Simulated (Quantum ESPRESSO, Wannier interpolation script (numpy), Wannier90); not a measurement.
# 1T WSe2 monolayer: spin Hall conductivity from Wannier functions, part 3 of 3

Aim: the intrinsic spin Hall conductivity of 1T WSe2 monolayer and its change with filling.

Quantum ESPRESSO and Wannier90; PBE, plane waves, spinors with spin–orbit coupling; Wannier interpolation.

So far. Step 3 (Relaxation): Over 8 geometries the lattice constant goes from 3.310 to 3.279 Å and the thickness between the outer atoms from 3.41 to 3.47 Å; the total force ends at 0.014 eV/Å. Step 4 (The state with spin–orbit coupling): The run, held to time reversal, converged; its Fermi energy lies at 2.95 eV on this program's zero.

## (11) Spin Hall conductivity by postw90

Level of this step: PBE plane-wave DFT on spinors with spin-orbit coupling, PseudoDojo norm-conserving fully relativistic potentials; Wannier interpolation, rigid bands, intrinsic parts (Wannier90).

postw90 gives one component by its own formula, as a check of size and sign.

Input file w.win:

```
(the same file with)
berry = true
berry_task = shc
shc_method = qiao
berry_kmesh = 55 55 1
shc_alpha = 1
shc_beta = 2
shc_gamma = 3
kubo_adpt_smr = false
kubo_smr_fixed_en_width = 0.1
fermi_energy_min = 1.9530
fermi_energy_max = 3.9530
fermi_energy_step = 0.1
```

On the command line:

```bash
> OMP_NUM_THREADS=1 mpirun -n 4 postw90.x w > shc.out
```

The program printed:

```text
[excerpt: banners, tables of k-points and intermediate centres left out]
                                    SYSTEM
                                    ------
                              Lattice Vectors (Ang)
                    a_1     3.278712   0.000000   0.000000
                    a_2    -1.639356   2.839448   0.000000
                    a_3     0.000000   0.000000  16.250000
                   Unit Cell Volume:     151.28318  (Ang^3)
                        Reciprocal-Space Vectors (Ang^-1)
                    b_1     1.916358   1.106410  -0.000000
                    b_2     0.000000   2.212819   0.000000
                    b_3     0.000000  -0.000000   0.386658
 *----------------------------------------------------------------------------*
 |   Site       Fractional Coordinate          Cartesian Coordinate (Ang)     |
 +----------------------------------------------------------------------------+
 | w    1   0.00000   0.00000   0.50000   |    0.00000   0.00000   8.12500    |
 | se   1   0.33333   0.66667   0.60666   |   -0.00000   1.89297   9.85819    |
 | se   2   0.66667   0.33333   0.39334   |    1.63936   0.94648   6.39181    |
 *----------------------------------------------------------------------------*
 *-------------------------------- POSTW90 -----------------------------------*
 |  Number of Wannier Functions               :                28             |
 |  Number of electrons per state             :                 1             |
 |  Scissor shift applied to conduction bands :             0.000             |
 |  Number of valence bands                   :       not defined             |
 |  Fermi energy     :      21 steps from    1.953 to    3.953 eV             |
 |  Output verbosity (1=low, 5=high)          :                 1             |
[... cut ...]
 | Completeness relation is fully satisfied [Eq. (B1), PRB 56, 12847 (1997)]  |
 +----------------------------------------------------------------------------+
 |                  b_k Vectors (Ang^-1) and Weights (Ang^2)                  |
 |                  ----------------------------------------                  |
 |            No.         b_k(x)      b_k(y)      b_k(z)        w_b           |
 |            ---        --------------------------------     --------        |
 +----------------------------------------------------------------------------+
 |                           b_k Directions (Ang^-1)                          |
 |                           -----------------------                          |
 |            No.           x           y           z                         |
 |            ---        --------------------------------                     |
 +----------------------------------------------------------------------------+
 Reading restart information from file w.chk :
 written on   at 01:02:49 ... done
 Reading overlaps from w.mmn in get_AA_R
 Computed and read Wannier centres different. This can happen for guiding_centres=T
 Reading spin matrices from w.spn in get_SS_R : Created
 Reading spin matrices from w.spn in get_SHC_R : Created
 Reading overlaps from w.mmn in get_SHC_R
 Properties calculated in module  b e r r y
   * Spin Hall Conductivity
     Qiao's SHC (Phys.Rev.B 98.214402)
     Fermi energy scan
 Calculation started
   k-points       wall      diff
 Interpolation grid: 55 55 1
 Using fixed smearing
       fixed smearing width    0.100 eV
 Output data files related to Spin Hall conductivity:
   * w-shc-fermiscan.dat
 All done: postw90 exiting
```

T = 0 K, mesh [55, 55, 1]. Spin Hall conductivity, z:xy against shift of the Fermi energy, zero at the Fermi energy typed for the model:

```
shift of the Fermi energy (eV)  spin Hall conductivity, z:xy ((hbar/e) e²/h)
                        -1.000                                        -0.725
                        -0.900                                        -0.614
                        -0.800                                        -0.562
                        -0.700                                        -0.551
                        -0.600                                        -0.575
                        -0.500                                        -0.675
                        -0.400                                        -0.807
                        -0.300                                        -0.994
                        -0.200                                         -1.27
                        -0.100                                         -1.53
                         0.000                                          -1.7
                         0.100                                         -1.42
                         0.200                                         -1.14
                         0.300                                        -0.476
                         0.400                                        -0.827
                         0.500                                         -1.49
                         0.600                                         -1.52
                         0.700                                         -1.04
                         0.800                                        -0.222
                         0.900                                         0.227
                         1.000                                         0.545
```

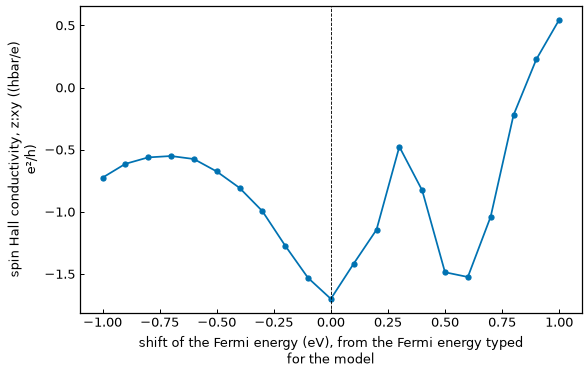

Spin Hall conductivity, z:xy against shift of the Fermi energy.

The scan is centred on the Fermi energy typed for the model. At zero temperature and on this coarse mesh it is a rough check.

## (12) Summary of results

| Quantity | Value |
| --- | --- |
| Hall conductivities | none obtained |

What this shows: No Hall value is taken from this chain: the model missed its limits, as told above.

[Logs and program files are shortened in this print: banners, set-up blocks, solver, clock and traceback lines can be left out without a mark of their own.]

[Logs are printed without paths, hosts, clocks, repeated set-up lines and the standing remarks that a program may print on its own settings, such as how far it seeks lower states.]

[Hosts, paths, dates, database ids (printed as entryN), source tags and the programs' standing remarks are cut or masked in the printed files.]

[Where a cell is said to come from a database of computed structures, the database is the Materials Project.]

[Lattice constants of own cells that a recipe calls measured were typed without a cited source.]

[This study's Quantum ESPRESSO runs used version 7.5.]
